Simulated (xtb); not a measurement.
**CH2AsN (SMILES C1=N[AsH]1) at 3 levels**

We compute a comparison of 3 runs (GFN-FF, GFN0-xTB, GFN1-xTB) of CH2AsN. 

The calculation is run with xtb 6.7.1.

## (1) Starting point

CH2AsN has 5 atoms, charge 0, and is taken as a singlet. SMILES: `C1=N[AsH]1`. Geometry: optimised at GFN2-xTB.

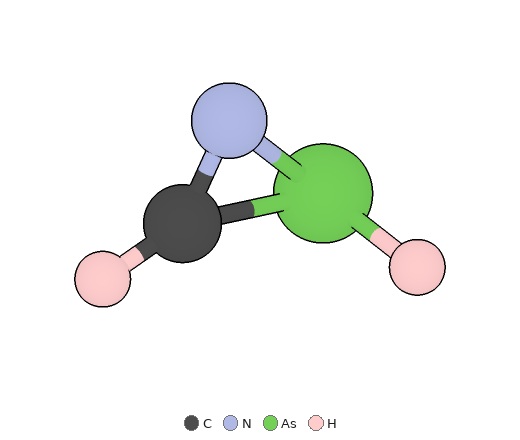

Viewed from a chosen angle; carbon dark grey, nitrogen light blue, arsenic green, hydrogen pink.

## (2) Energy and forces at GFN-FF (run 1)

geom.xyz reads:

```xyz
5

C      0.00085000    -0.70532000     0.25563000
N     -1.08238000    -0.10655000     0.34957000
As    -0.02048000     0.59041000    -1.12710000
H      0.46145000    -1.51410000     0.78935000
H      0.69047000     1.66196000    -0.30886000
```

Started as:

```sh
$ xtb geom.xyz --grad --chrg 0 --gfnff > out.txt
```

The log of the run:

```text
* xtb version 6.7.1
[...]
         ::                     SUMMARY                     ::
         :::::::::::::::::::::::::::::::::::::::::::::::::::::
         :: total energy              -0.815786668806 Eh    ::
         :: gradient norm              0.059459904275 Eh/a0 ::
         ::.................................................::
         :: bond energy               -0.860623400746 Eh    ::
         :: angle energy               0.033318976815 Eh    ::
         :: torsion energy             0.002611649052 Eh    ::
         :: repulsion energy           0.030300027920 Eh    ::
         :: electrostat energy        -0.019669835376 Eh    ::
         :: dispersion energy         -0.001724161105 Eh    ::
         :: HB energy                  0.000000000000 Eh    ::
         :: XB energy                  0.000000000000 Eh    ::
         :: bonded atm energy          0.000000074634 Eh    ::
         :: external energy            0.000000000000 Eh    ::
         :: add. restraining           0.000000000000 Eh    ::
         :: total charge               0.000000000000 e     ::
[...]
molecular dipole:
                 x           y           z       tot (Debye)
 q only:        0.653       0.108      -0.544       2.178
           -------------------------------------------------
          | TOTAL ENERGY               -0.815786668806 Eh   |
          | GRADIENT NORM               0.059459904275 Eh/α |
           -------------------------------------------------
########################################################################
[WARNING] Runtime exception occurred
-1- gfnff_setup: Could not read topology file.
########################################################################
[...]
```

Standard error:

```text
normal termination of xtb
```

It took 0.031 s on 1 thread of Intel Xeon Platinum 8259CL at 2.50GHz (Skylake/Cascade Lake), shared host.

## (3) Energy and gradient at GFN0-xTB (run 2)

input.inp reads:

```
$chrg 0
$spin 0
$end
```

struc.xyz reads:

```xyz
5

C      0.00085    -0.70532     0.25563
N     -1.08238    -0.10655     0.34957
As    -0.02048     0.59041    -1.12710
H      0.46145    -1.51410     0.78935
H      0.69047     1.66196    -0.30886
```

Started as:

```sh
$ xtb struc.xyz -I input.inp --gfn 0 --grad > struc.out
```

The log of the run:

```text
* xtb version 6.7.1
[...]
          :  # basis functions                  22          :
[...]
          :  # electrons                        16          :
[...]
 Zeroth order Hamiltonian       ...        0 min,  0.000 sec ( 13.417%)
[...]
         ::                     SUMMARY                     ::
         :::::::::::::::::::::::::::::::::::::::::::::::::::::
         :: total energy              -8.568908772180 Eh    ::
         :: gradient norm              0.024178443832 Eh/a0 ::
         :: HOMO-LUMO gap              3.176814685750 eV    ::
         ::.................................................::
         :: H0 energy                 -8.613147926453 Eh    ::
         :: repulsion energy           0.087209671654 Eh    ::
         :: electrostat energy        -0.031867199892 Eh    ::
         :: -> Gsolv                   0.000000000000 Eh    ::
         ::    -> Gsasa                0.000000000000 Eh    ::
         ::    -> Gshift               0.000000000000 Eh    ::
         :: dispersion energy         -0.000906445829 Eh    ::
         :: short-range corr.         -0.010196871660 Eh    ::
         :: add. restraining           0.000000000000 Eh    ::
         :: total charge               0.000000000000 e     ::
         :::::::::::::::::::::::::::::::::::::::::::::::::::::
[...]
         8        2.0000           -0.4053409             -11.0299 (HOMO)
         9                         -0.2885951              -7.8531 (LUMO)
[...]
          | TOTAL ENERGY               -8.568908772180 Eh   |
          | GRADIENT NORM               0.024178443832 Eh/α |
          | HOMO-LUMO GAP               3.176814685750 eV   |
           -------------------------------------------------
[...]
```

Standard error:

```text
normal termination of xtb
```

Wall time 0.039 s (1 thread of Intel Xeon Platinum 8259CL at 2.50GHz (Skylake/Cascade Lake), shared host).

## (4) Energy and forces at GFN1-xTB (run 3)

input.xyz reads:

```xyz
5

C      0.000850    -0.705320     0.255630
N     -1.082380    -0.106550     0.349570
As    -0.020480     0.590410    -1.127100
H      0.461450    -1.514100     0.789350
H      0.690470     1.661960    -0.308860
```

Started as:

```sh
$ xtb input.xyz --gfn 1 --grad --json --parallel 1 > input.out
```

The log of the run:

```text
* xtb version 6.7.1
[...]
          :  # basis functions                  22          :
[...]
          :  # electrons                        16          :
[...]
          :  Hamiltonian                  GFN1-xTB          :
[...]
          :  net charge                          0          :
          :  unpaired electrons                  0          :
[...]
   *** convergence criteria satisfied after 12 iterations ***
[...]
         ::                     SUMMARY                     ::
         :::::::::::::::::::::::::::::::::::::::::::::::::::::
         :: total energy              -8.663773197412 Eh    ::
         :: gradient norm              0.019269054696 Eh/a0 ::
         :: HOMO-LUMO gap              3.211525901422 eV    ::
         ::.................................................::
         :: SCC energy                -8.745968516927 Eh    ::
         :: -> electrostatic           0.015117448343 Eh    ::
         :: repulsion energy           0.083442990346 Eh    ::
         :: dispersion energy         -0.001247670831 Eh    ::
         :: halogen bond corr.         0.000000000000 Eh    ::
         :: add. restraining           0.000000000000 Eh    ::
         :: total charge               0.000000000000 e     ::
         :::::::::::::::::::::::::::::::::::::::::::::::::::::
[...]
         8        2.0000           -0.3998845             -10.8814 (HOMO)
         9                         -0.2818631              -7.6699 (LUMO)
[...]
          | TOTAL ENERGY               -8.663773197412 Eh   |
          | GRADIENT NORM               0.019269054696 Eh/α |
          | HOMO-LUMO GAP               3.211525901422 eV   |
           -------------------------------------------------
[...]
```

Standard error:

```text
normal termination of xtb
```

Run time: 0.039 s. Hardware: 1 thread of Intel Xeon Platinum 8259CL at 2.50GHz (Skylake/Cascade Lake), shared host.

## (5) Overview of the runs

| run | level | energy (Eh) | dipole moment (D) | dispersion energy (kJ/mol) | largest force (eV/Å) | wall time |
| --- | --- | --- | --- | --- | --- | --- |
| 1 | GFN-FF | -0.815787 | 2.18 | -4.53 | 2.467 | 0.031 s |
| 2 | GFN0-xTB | -8.568909 | 3.69 | -2.38 | 0.854 | 0.039 s |
| 3 | GFN1-xTB | -8.663773 | 2.62 | -3.28 | 0.658 | 0.039 s |

## (6) What came out

| quantity | value |
| --- | --- |
| run 3: total energy | -8.66377 Eh |
| run 3: dipole moment | 2.62 D |
| run 3: HOMO energy | -10.88 eV |
| run 3: LUMO energy | -7.67 eV |
| run 3: HOMO–LUMO gap | 3.21 eV |
| run 3: dispersion energy | -3.28 kJ/mol |
| run 3: largest force on an atom | 0.658 eV/Å |

**Reading.** The dipole moment (its size) runs from 2.18 D (GFN-FF) to 3.69 D (GFN0-xTB). Force-field and semi-empirical energies have zeros of their own, so their totals don't compare. All runs together took 0.11 s, the longest 0.039 s.
